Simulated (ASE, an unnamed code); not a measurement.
# Molecular dynamics of antifluorite-type Na2S, size series (336 atoms), part 2 of 2

Wanted: a short trajectory of antifluorite-type Na2S, size series (336 atoms) with its pair distributions.

unnamed code; Kohn-Sham DFT, PBEsol, PAW (set soft_2), plane waves.

The cell: 112 S and 224 Na. The Brillouin zone is sampled at Γ only, in a cell whose shortest periodic width is 13 Å.

So far. Step 2 (Dynamics started at 400 K): Over the second half of 244 fs the temperature averages 221 K with swings of 8 K r.m.s. The conserved energy stays within 0.046 meV/atom, peak to peak. The mean temperature of 221 K lies well off the 400 K of the input: without a thermostat, part of the starting kinetic energy flows into potential energy (about half from a start near a minimum). The run spans 0.24 ps, too short for its means to be equilibrium values.

**4. Single point at the last frame**

The last frame is solved once more, with the analyses that the dynamics left out.

File input.yaml:

```yaml
crystal:
  lattice:
    - [13.08, 0.0, 0.0]
    - [0.0, 13.08, 0.0]
    - [0.0, 0.0, 45.78]
  atoms:
    - { symbol: S, position: [0.99838, 0.00059, 0.0002] }
    - { symbol: Na, position: [0.11766, 0.12657, 0.03208] }
    - { symbol: Na, position: [0.39658, 0.38794, 0.10451] }
    - { symbol: S, position: [0.98203, 0.25091, 0.07112] }
    - { symbol: Na, position: [0.12339, 0.38118, 0.10937] }
    - { symbol: Na, position: [0.38421, 0.12662, 0.03866] }
    - { symbol: S, position: [0.24194, 0.99111, 0.06964] }
    - { symbol: Na, position: [0.37554, 0.12879, 0.10788] }
    - { symbol: Na, position: [0.12391, 0.36697, 0.03903] }
    - { symbol: S, position: [0.24629, 0.24765, 0.00106] }
    - { symbol: Na, position: [0.37127, 0.3566, 0.03762] }
    - { symbol: Na, position: [0.12374, 0.13103, 0.10556] }
    - { symbol: S, position: [0.01064, 0.00294, 0.14405] }
    - { symbol: Na, position: [0.12787, 0.12769, 0.17486] }
    - { symbol: Na, position: [0.37605, 0.38202, 0.24683] }
    - { symbol: S, position: [0.01119, 0.25393, 0.21274] }
    - { symbol: Na, position: [0.14256, 0.37478, 0.24736] }
    - { symbol: Na, position: [0.39228, 0.121, 0.17741] }
    - { symbol: S, position: [0.25958, 0.00768, 0.21322] }
    - { symbol: Na, position: [0.37567, 0.12853, 0.25477] }
    - { symbol: Na, position: [0.11283, 0.37204, 0.17551] }
    - { symbol: S, position: [0.25441, 0.24931, 0.13731] }
    - { symbol: Na, position: [0.35492, 0.36286, 0.17425] }
    - { symbol: Na, position: [0.13447, 0.1207, 0.24866] }
    - { symbol: S, position: [0.99047, 0.99719, 0.28309] }
    - { symbol: Na, position: [0.11907, 0.11706, 0.32154] }
    - { symbol: Na, position: [0.36592, 0.37455, 0.39074] }
    - { symbol: S, position: [4.0e-05, 0.24374, 0.35996] }
    - { symbol: Na, position: [0.12852, 0.3867, 0.39145] }
    - { symbol: Na, position: [0.37505, 0.10561, 0.32054] }
    - { symbol: S, position: [0.23536, 0.99319, 0.3568] }
    - { symbol: Na, position: [0.3669, 0.12176, 0.38812] }
    [... 298 atom lines left out ...]
    - { symbol: S, position: [0.75532, 0.48595, 0.92452] }
    - { symbol: Na, position: [0.87555, 0.60886, 0.96267] }
    - { symbol: Na, position: [0.61781, 0.89215, 0.89343] }
    - { symbol: S, position: [0.74357, 0.74897, 0.85687] }
    - { symbol: Na, position: [0.86985, 0.86635, 0.89344] }
    - { symbol: Na, position: [0.62263, 0.62616, 0.96441] }
kpoints:
  mp_grid: { grid: [1, 1, 1] }
hamiltonian:
  xc: pbesol
scf:
  occupations: { method: gaussian, width: 0.05 }
output:
  forces: true
  stress: true
  populations: true
  dos:
    method: { smearing: { sigma: 0.08 } }
    de: 0.1
    projected: { site_lists: { Na: [Na], S: [S] } }
  eigenvalues: true
  write_density: true
  write_potential: true
  volumetric_format: npy
  elf: true
```

Launch:

```console
dft run input.yaml --threads 32 --pin off --max-ram 143360MiB --backend cuda --events-out ev --progress --plain --runs-dir out
```

Numbers of over 12 decimals in the logs are rounded to 6 here.

Output:

```text
[...]
GPU FFT provider: cuFFT
GPU libraries: cuBLAS 13.8.1, cuFFT 12.4.0, cuSOLVER 12.3.2
[...]
Crystal: 336 atoms, lattice volume = 7832.335 Å³
Basis set: ecut = 420 eV, 152961 PW (Γ), exchange–correlation on 180×180×640 points (8 copies of the dense FFT grid, shifted against one another)
Bands: 1680, of which v1, the nominal top of the filled ones, is band 1344 counted from 1 (1343 counted from 0)
Symmetry: 1 space group operations
[...]
k-points: 1
[...]
GPU buffer pool allocated for 2592000 grid points (all kernels)
[...]
SCF iter   1: F=—  HF=-430053.593500 eV  |F-HF|=—  |Δ(HF+E_count)|=         —  Δρ=3.78e-3  dr2=1.88e0  ethr=1.77e-3  ⟨swp⟩=5.0  Hψ=5531  notcnv=0  defer=292
[...]
SCF iter   9: F=-430052.836921 eV  HF=-430052.836921 eV  |F-HF|=5.82e-10  |Δ(HF+E_count)|=   3.68e-8  Δρ=1.58e-7  dr2=2.94e-9  ethr=3.72e-12  ⟨swp⟩=9.0  Hψ=9579  notcnv=0
SCF 1 converged in 9 iterations: F = -430052.836921 eV  dr2 = 2.94e-9
[...]
SCF converged after 9 iterations
Free energy (F): -430052.836921 eV
[...]
Internal energy: -430052.836921 eV  (E = F + TS)
E sigma→0 (E₀):  -430052.836921 eV
Fermi energy:    3.192493 eV
[...]
--- Forces (eV/Å), atoms counted from 1 ---
[... 336 lines of forces left out ...]
  max |Σ_I F_I| component: 2.03e-6 eV/Å
--- Stress (GPa, compression-positive) ---
       -0.124477       0.096041      -0.057810
        0.096041      -0.098788      -0.043804
       -0.057810      -0.043804      -0.142155
  P = ⅓ Tr σ = -0.1218 GPa (-1.218 kbar)
--- Band table (eV) ---
[... left out ...]
--- Löwdin populations: 336 sites ---
  site symbol       q [e]
[... 336 lines, one an atom, left out ...]
  spilling = 0.003909 (of n_electrons = 2688.000000)
```

Wall time 7.5 s (1 × NVIDIA GB200 with 32 threads of Arm Neoverse V2, shared host); peak memory 3.2 GiB; 27 s of CPU time.

That memory is the host's; the program planned up to 26.6 GiB on the GPU.

The run gave:

```
free energy                                      : -430052.8369 eV
free energy per atom                             : -1279.9192 eV/atom
SCF cycles                                       : 9
pressure                                         : -0.1218 GPa
r.m.s. force component                           : 0.2279 eV/Å
longest force                                    : 0.8958 eV/Å
Fermi energy                                     : 3.192 eV
gap (highest filled to lowest empty level) : 2.195 eV
spilling of the projection                       : 0.003909
```

Length of the force by element:

```csv
element,coordination,atoms,mean length of the force (eV/Å),spread,least,most
Na,all,224,0.333,0.150,0.0431,0.756
S,all,112,0.410,0.180,0.0645,0.896
```

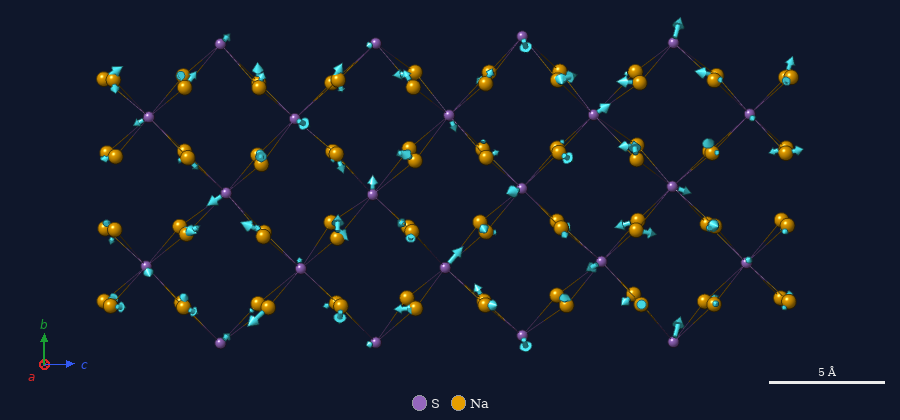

Forces as arrows; the longest in the cell is 0.896 eV/Å. Drawn is a stretch of 30 Å of the 46 Å that the cell measures along c and a slice 4 Å thick, seen along the normal of the bc plane.

Löwdin charges by element (they lack the spilled electrons, 0.031 e an atom on average):

```csv
element,coordination,atoms,mean charge (e),spread,least,most
Na,all,224,0.627,0.0022,0.623,0.633
S,all,112,-1.16,0.0055,-1.17,-1.15
```

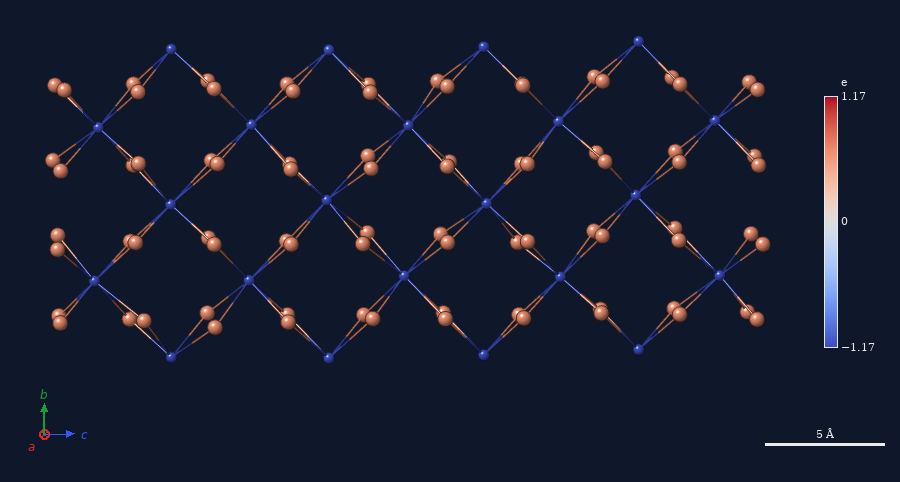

Atoms coloured by Löwdin charge. Drawn is a stretch of 30 Å of the 46 Å that the cell measures along c and a slice 4 Å thick, seen along the normal of the bc plane.

Density of states as counts of states in windows of 1 eV (from the Fermi level), total and some projections:

```csv
from (eV),to (eV),total,S p,Na s,S s
-18,-12,0.0,0.0,0.0,0.0
-12,-11,179.9,0.0,20.9,158.3
-11,-10,44.1,0.0,2.9,40.9
-10,-4,0.0,0.0,0.0,0.0
-4,-3,3.7,2.6,1.0,0.0
-3,-2,273.6,215.4,51.9,3.2
-2,-1,394.6,378.4,7.2,0.5
-1,0,0.1,0.1,0.0,0.0
0,1,0.2,0.0,0.2,0.1
1,2,9.8,1.0,6.2,2.4
2,3,62.1,7.9,20.8,4.5
3,4,143.5,16.6,66.9,9.4
4,5,128.5,8.2,51.3,1.8
```

The curve was stored every 0.100 eV, coarse against its broadening of 0.08 eV, so these counts are rough.

Between -26 and -18 eV lie 1344 more states.

The stored curve holds about 2240 of the 2688 electrons; the rest, give or take the few that broadening carries across the Fermi level, lie in deeper levels below its range.

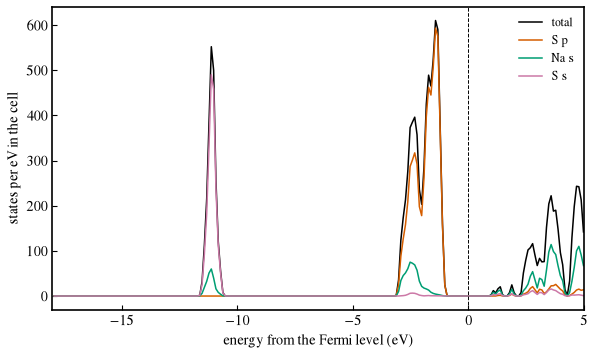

Total and projected density of states, with the broadening of the input.

Not all projections were asked for or kept, so they needn't add up to the total.

The levels nearest the highest filled one (over half full), pooled over k-points and spins:

```csv
level less the highest filled one (eV),occupation
-0.0587,2
-0.0442,2
-0.0309,2
-0.0263,2
-0.0187,2
0,2
2.19,0
2.42,0
2.45,0
2.97,0
2.98,0
3.48,0
```

Mean Löwdin charges: Na +0.63, S -1.16 e (they miss 0.39 % of the electrons, so they add up to more than the cell's charge). The largest share in the top eV of filled states is S p (97 % of the projected weight), and in the lowest eV of empty states Na s (65 % of the projected weight).

The surroundings of S73, which bears the longest force, nearest first, numbered as they follow in the input and with coordinates relative to it.

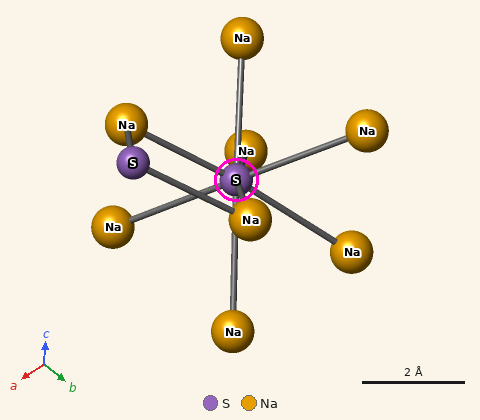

The atoms of the table, within 4.3 Å (arrows a, b, c point along x, y, z); some may hide others; the central atom is ringed.

```csv
atom,x,y,z,distance (Å),bonds,Löwdin charge (e),Fx,Fy,Fz (eV/Å)
S73,0.00,0.00,0.00,0.00,8,-1.15,-0.61,-0.04,-0.66
Na74,1.42,1.78,1.34,2.65,4,0.63,0.23,0.02,0.16
Na165,1.58,-1.57,1.48,2.67,4,0.63,0.04,0.07,0.09
Na335,-1.75,-1.73,1.43,2.84,4,0.62,0.06,0.16,0.15
Na246,-1.87,1.67,1.44,2.89,4,0.63,0.31,-0.18,0.03
Na315,-1.81,-1.48,-1.71,2.90,4,0.62,0.25,-0.12,-0.10
Na149,1.54,-1.78,-1.71,2.91,4,0.63,0.00,0.43,0.14
Na236,-1.56,1.77,-1.79,2.96,4,0.62,-0.08,-0.08,-0.07
Na72,1.57,1.65,-1.92,2.98,4,0.63,0.14,0.07,0.22
S79,3.16,0.16,2.94,4.32,8,-1.16,0.11,-0.38,0.48
```

The column of bonds counts only the pairs Na-S within 3.52 Å; other neighbours, such as metal atoms beside each other in a compound, aren't counted, and periodic images can show an atom twice.

**5. What came out**

| Item | Value |
| --- | --- |
| mean temperature, second half | 221 K |
| temperature swing, second half | 8.038 K |
| slope of the conserved energy against time, by least squares | 0.0066 meV/atom/ps |
| free energy per atom | -1279.9192 eV/atom |
| density | 1.853 g/cm³ |
| pressure | -0.1218 GPa |
| r.m.s. force component | 0.2279 eV/Å |
| gap (highest filled to lowest empty level) | 2.195 eV |
| wall time of the 2 DFT runs | 3.2 min |

In words: Over the second half of 244 fs the temperature averages 221 K with swings of 8 K r.m.s. The conserved energy stays within 0.046 meV/atom, peak to peak. The mean temperature of 221 K lies well off the 400 K of the input: without a thermostat, part of the starting kinetic energy flows into potential energy (about half from a start near a minimum). The run spans 0.24 ps, too short for its means to be equilibrium values. Counting bonds as in the table, all Na atoms have 4 and all S atoms have 8 bonded neighbours. Between filled and empty levels lie 2.19 eV at Γ alone; the mesh holds the band edges only if they fold onto it, so the gap at this level can be narrower or closed, while semilocal functionals tend to narrow gaps against experiment.

**Limits.** The pressure of a single frame lacks the kinetic term, about 0.13 GPa here.

[Logs are printed without paths, hosts, clocks, repeated set-up lines and the standing remarks that a program may print on its own settings, such as how far it seeks lower states.]

[Hosts, paths, dates, database ids (printed as entryN), source tags and the programs' standing remarks are cut or masked in the printed files.]
